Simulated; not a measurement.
# CdS in CdSe: predicting the transmission of holes through a thicker layer

Set-up. Plane waves with PAW datasets, PBEsol. A layer of CdS (zinc blende 001) is set into CdSe (zinc blende 001), which serves as both leads, on a net of side 4.2 Å (strains of −4.2 and 0.0 % against typed lattice constants near PBE's; against this functional's own they differ, even in sign), with spacings from relaxations of each crystal; the joins are as laid, not relaxed. T is the transmission of one spin for holes 0.15 eV into the lead's valence band (from the first grid energy with a channel), at the zone centre across the current, summed over the channels open there; d is the cell's length less the lead's stretch. The valence offset, layer less lead, is −0.41 eV between the band edges, whatever their valley.

The runs shown:

| stack (planes) | d (Å) | T |
| --- | --- | --- |
| CdSe 12 / CdS 2 | 3.03 | 1.2 |
| CdSe 12 / CdS 4 | 5.85 | 0.365 |
| CdSe 12 / CdS 6 | 8.68 | 0.0879 |

Q: A further stack, CdSe 12 / CdS 8, has d = 11.50 Å. Fit T ∝ exp(−βd) to the rows shown and predict its T.

A: Take y = ln T: 0.18, −1.01 and −2.43. The means are d = 5.85 Å and y = −1.09; Σ(Δd Δy) = −7.39 and Σ(Δd)² = 15.96, so the slope is −0.463 Å⁻¹ (β = 0.463 Å⁻¹). At d = 11.50 Å, y = −1.09 − 0.463 × 5.65 = −3.70, or T = 0.0247.

**The withheld run.** The run gave T = 0.0198. The prediction is 1.25 times that, too high by 25 %. Step by step the slopes are 0.42, 0.50 and 0.53 Å⁻¹, rising with thickness. How much of this is a real bend and how much error of the rows wasn't traced.

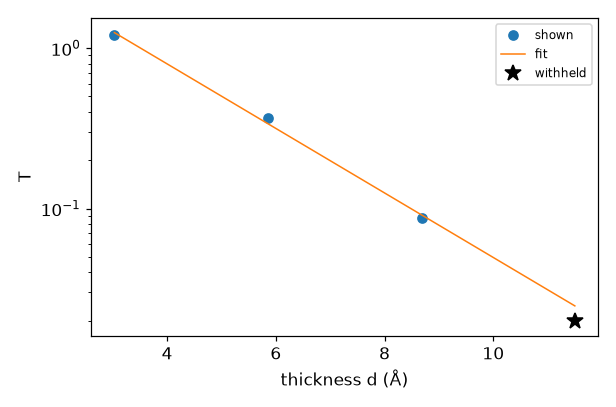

Fit and withheld run.

Caveats: The energy is tied to a grid of 0.05 eV, and to each cell's own Fermi level, so its depth in the band drifts by up to a step between stacks, which bends ln T. Semilocal functionals make gaps too small, often by an eV or more, which enters masses, offsets and β. No spin-orbit coupling. Series are chosen for lead steps under 40 meV (30 for wells), a barrier that blocks and a steady trend in the rows shown; the data set holds 236 series of this kind, and not all pass.

Wall times in the study that this comes from, which may hold more runs than are used here (PBEsol), all on 4 threads of Arm Neoverse V2, shared host:

| run | formula | atoms | k-mesh | cutoff | wall time |
| --- | --- | --- | --- | --- | --- |
| cell relaxation | CdSe | 4 | 6×6×4 | 420 eV | 7.9 s |
| SCF and bands | CdSe | 4 | 6×6×4 | 420 eV | 11 s |
| cell relaxation | CdS | 4 | 6×6×4 | 420 eV | 5.2 s |
| SCF and bands | CdS | 4 | 6×6×4 | 420 eV | 6.4 s |
| SCF and transmission | Cd7Se6S | 14 | 6×6×1 | 420 eV | 35 s |
| SCF and transmission | Cd4Se3S | 16 | 6×6×1 | 420 eV | 37 s |
| SCF and transmission | Cd3Se2S | 18 | 6×6×1 | 420 eV | 57 s |
| SCF, transmission and DOS | Cd5Se3S2 | 20 | 6×6×1 | 420 eV | 54 s |
| align-bands (post-processing) | Cd5Se3S2 | 20 | – | – | 0.07 s |
| relaxation of atoms | Cd5Se3S2 | 20 | 6×6×1 | 420 eV | 100 s |
| SCF and transmission | Cd5Se3S2 | 20 | 6×6×1 | 420 eV | 51 s |
